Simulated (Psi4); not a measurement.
CH6Si: excited-state calculation (part 1 of 2)

System: CH6Si, SMILES C[SiH3].
Method: TDDFT (BHLYP)/cc-pVDZ, RKS (Psi4 1.11).

The geometry comes from this level: PBE0-D4/def2-TZVP.

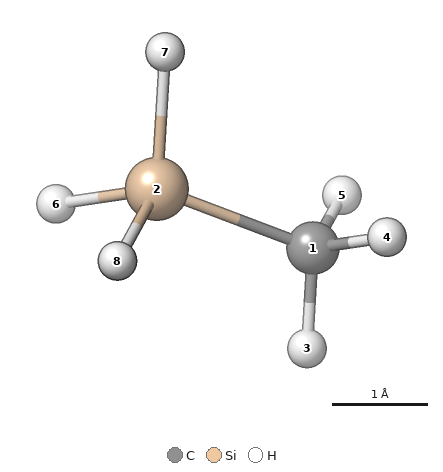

*The input geometry (ball-and-stick view, seen at a tilt; atoms are numbered from 1 in the order of the input).*

## Input (calc.dat)
```python
memory 1.6 GB

molecule m {
  0 1
  C     -0.181500     0.239740    -0.940300
  Si     0.162420    -0.214550     0.841500
  H     -1.240470     0.112510    -1.175580
  H      0.395470    -0.391420    -1.619800
  H      0.086600     1.280720    -1.133860
  H     -0.624960     0.646220     1.765390
  H      1.605560    -0.040010     1.159870
  H     -0.203110    -1.633210     1.102780
  units angstrom
  symmetry c1
}

set {
  basis                cc-pVDZ
  puream               true
  scf_type             pk
  dft_radial_points    99
  dft_spherical_points 590
  save_jk              true
}

from psi4.driver.procrouting.response.scf_response import tdscf_excitations
result, w = energy('bhhlyp', return_wfn=True)
states = tdscf_excitations(w, states=12, tda=False)
print_variables()
```

Machine: 1 thread of Intel Xeon @ 2.70GHz, 189 GiB of memory available, shared host.

Command:
```bash
psi4 -n 1 calc.dat calc.out
```

## Output
```
Psi4 1.11 release

   => Loading Basis Set <=

    Name: CC-PVDZ
    Role: ORBITAL
    Keyword: BASIS

         ---------------------------------------------------------
                                   SCF
                              RKS Reference
                        1 Threads,   1525 MiB Core
         ---------------------------------------------------------

  ==> Geometry <==

    Molecular point group: c1
    Full point group: C1

    Geometry (in Angstrom), charge = 0, multiplicity = 1:

       Center              X                  Y                   Z               Mass
    ------------   -----------------  -----------------  -----------------  -----------------
         C           -0.233326398756     0.308203522080    -1.208824897742    12.000000000000
         SI           0.110593601244    -0.146086477920     0.572975102258    27.976926534650
         H           -1.292296398756     0.180973522080    -1.444104897742     1.007825032230
         H            0.343643601244    -0.322956477920    -1.888324897742     1.007825032230
         H            0.034773601244     1.349183522080    -1.402384897742     1.007825032230
         H           -0.676786398756     0.714683522080     1.496865102258     1.007825032230
         H            1.553733601244     0.028453522080     0.891345102258     1.007825032230
         H           -0.254936398756    -1.564746477920     0.834255102258     1.007825032230

  Running in c1 symmetry.

  Rotational constants: A =      1.87092  B =      0.36564  C =      0.36564 [cm^-1]
  Rotational constants: A =  56088.73715  B =  10961.66602  C =  10961.65966 [MHz]
  Nuclear repulsion =   62.848655984179004

  Charge       = 0
  Multiplicity = 1
  Electrons    = 26
  Nalpha       = 13
  Nbeta        = 13

  ==> Algorithm <==

  SCF Algorithm Type is PK.
  DIIS enabled.
  MOM disabled.
  Fractional occupation disabled.
  Guess Type is SAD.
  Energy threshold   = 1.00e-06
  Density threshold  = 1.00e-06
  Integral threshold = 1.00e-12

  ==> Primary Basis <==

  Basis Set: CC-PVDZ
    Blend: CC-PVDZ
    Number of shells: 32
    Number of basis functions: 62
    Number of Cartesian functions: 64
    Spherical Harmonics?: true
    Max angular momentum: 2

  ==> DFT Potential <==

   => LibXC <=

    Version 7.1.2

   => Composite Functional: BHANDHLYP <=

    BHandHLYP Hyb-GGA Exchange-Correlation Functional

    Defined through Gaussian implementation.

    Deriv               =              1
    GGA                 =           TRUE
    Meta                =          FALSE

    Exchange Hybrid     =           TRUE
    MP2 Hybrid          =          FALSE

   => Exchange Functionals <=

    0.5000         Becke 88

   => Exact (HF) Exchange <=

    0.5000               HF

   => Correlation Functionals <=

    1.0000   Lee, Yang & Parr

   => LibXC Density Thresholds  <==

    XC_HYB_GGA_XC_BHANDHLYP:  1.00E-15

   => Molecular Quadrature <=

    Radial Scheme          =       TREUTLER
    Pruning Scheme         =           NONE
    Nuclear Scheme         =       TREUTLER

    Blocking Scheme        =         OCTREE
    BS radius alpha        =              1
    Pruning alpha          =              1
    Radial Points          =             99
    Spherical Points       =            590
    Total Points           =         444341
    Total Blocks           =           3221
    Max Points             =            256
    Max Functions          =             62
    Weights Tolerance      =       1.00E-15

  ==> Integral Setup <==

  Using in-core PK algorithm.
   Calculation information:
      Number of atoms:                   8
      Number of AO shells:              32
      Number of primitives:            102
      Number of atomic orbitals:        64
      Number of basis functions:        62

      Integral cutoff                 1.00e-12
      Number of threads:                 1

  Performing in-core PK
  Using 3816162 doubles for integral storage.
  We computed 139638 shell quartets total.
  Whereas there are 139656 unique shell quartets.

  ==> DiskJK: Disk-Based J/K Matrices <==

    J tasked:                  Yes
    K tasked:                  Yes
    wK tasked:                  No
    Memory [MiB]:              372
    Schwarz Cutoff:          1E-12

  Cached 100.0% of DFT collocation blocks in 0.754 [GiB].

  Minimum eigenvalue in the overlap matrix is 9.1977148662E-03.
  Reciprocal condition number of the overlap matrix is 1.8094977316E-03.
    Using symmetric orthogonalization.

  ==> Pre-Iterations <==

  SCF Guess: Superposition of Atomic Densities via on-the-fly atomic UHF (no occupation information).

   -------------------------
    Irrep   Nso     Nmo
   -------------------------
     A         62      62
   -------------------------
    Total      62      62
   -------------------------

  ==> Iterations <==

                        Total Energy        Delta E     RMS |[F,P]|

   @RKS iter SAD:  -330.62448890666218   -3.30624e+02   0.00000e+00
   @RKS iter   1:  -331.04258907108544   -4.18100e-01   7.74210e-03 DIIS/ADIIS
   @RKS iter   2:  -331.07901859521746   -3.64295e-02   6.43739e-03 DIIS/ADIIS
   @RKS iter   3:  -331.16956252260900   -9.05439e-02   3.29557e-04 DIIS/ADIIS
   @RKS iter   4:  -331.16986839749813   -3.05875e-04   8.06619e-05 DIIS
   @RKS iter   5:  -331.16988838710301   -1.99896e-05   1.66383e-05 DIIS
   @RKS iter   6:  -331.16988918989074   -8.02788e-07   2.19506e-06 DIIS
   @RKS iter   7:  -331.16988920510187   -1.52111e-08   1.79391e-07 DIIS
  Energy and wave function converged.

  ==> Post-Iterations <==

   Electrons on quadrature grid:
      Ntotal   =   26.0000001294 ; deviation = 1.294e-07

    Orbital Energies [Eh]
    ---------------------

    Doubly Occupied:

       1A    -67.148372     2A    -10.580087     3A     -5.605838
       4A     -3.869006     5A     -3.869006     6A     -3.868642
       7A     -0.804435     8A     -0.595441     9A     -0.476974
      10A     -0.476973    11A     -0.388600    12A     -0.388600
      13A     -0.381849

    Virtual:

      14A      0.077473    15A      0.111933    16A      0.111934
      17A      0.144877    18A      0.153972    19A      0.165849
      20A      0.165850    21A      0.329125    22A      0.329125
      23A      0.389946    24A      0.389948    25A      0.392725
      26A      0.445286    27A      0.514240    28A      0.514241
      29A      0.533292    30A      0.616483    31A      0.616490
      32A      0.657713    33A      0.718988    34A      0.718991
      35A      0.788178    36A      0.951831    37A      0.961994
      38A      0.961995    39A      1.129114    40A      1.129117
      41A      1.204894    42A      1.329903    43A      1.508145
      44A      1.508150    45A      1.508719    46A      1.633885
      47A      1.656811    48A      1.656813    49A      1.716639
      50A      1.732199    51A      1.732202    52A      1.899465
      53A      1.899471    54A      1.970824    55A      2.056156
      56A      2.095023    57A      2.095025    58A      2.241417
      59A      2.241420    60A      2.538223    61A      2.575081
      62A      2.575093

    Final Occupation by Irrep:
              A
    DOCC [    13 ]
    NA   [    13 ]
    NB   [    13 ]

  @RKS Final Energy:  -331.16988920510187

   => Energetics <=

    Nuclear Repulsion Energy =             62.8486559841790040
    One-Electron Energy =                -580.5848366046545834
    Two-Electron Energy =                 201.2888081408990217
    DFT Exchange-Correlation Energy =     -14.7225167255253258
    Empirical Dispersion Energy =           0.0000000000000000
    VV10 Nonlocal Energy =                  0.0000000000000000
    Total Energy =                       -331.1698892051018674

Computation Completed

Properties will be evaluated at   0.000000,   0.000000,   0.000000 [a0]

Properties computed using the SCF density matrix

 Multipole Moments:

 ------------------------------------------------------------------------------------
     Multipole            Electronic (a.u.)      Nuclear  (a.u.)        Total (a.u.)
 ------------------------------------------------------------------------------------

 L = 1.  Multiply by 2.5417464519 to convert [e a0] to [Debye]
 Dipole X            :          0.2138366           -0.2712066           -0.0573700
 Dipole Y            :         -0.2825173            0.3582950            0.0757777
 Dipole Z            :          1.1080885           -1.4052898           -0.2972013
 Magnitude           :                                                    0.3120292

 ------------------------------------------------------------------------------------

	total time  =         10 seconds =       0.17 minutes

******************************************************************************************
**********                               WARNING                                **********
**********       The names of excited state variables changed between 1.5       **********
**********     and 1.6. For a quick solution, remove the symmetry specifier     **********
**********   from the variable name. For full details, see 'Notes on Psivars'   **********
**********                        in the documentation.                         **********
******************************************************************************************

         ---------------------------------------------------------
                         TDSCF excitation energies
         ---------------------------------------------------------

  ==> Options <==

     Residual threshold  : 1.0000e-04
     Initial guess       : denominators
     Reference           : RHF
     Solver type         : RPA (Hamiltonian)

  ==> Requested Excitations <==

      12 singlet states with A symmetry

  ==> Seeking the lowest 12 singlet states with A symmetry

                        Generalized Hamiltonian Solver

  ==> Options <==

    Max number of iterations        = 60
    Eigenvector tolerance           = 1.0000e-04
    Max number of expansion vectors = 2400
```

The Psi4 run behind this (8 atoms in its input) took 97 s of wall time on one thread of Intel Xeon at 2.7 GHz. The machine was shared with other jobs.
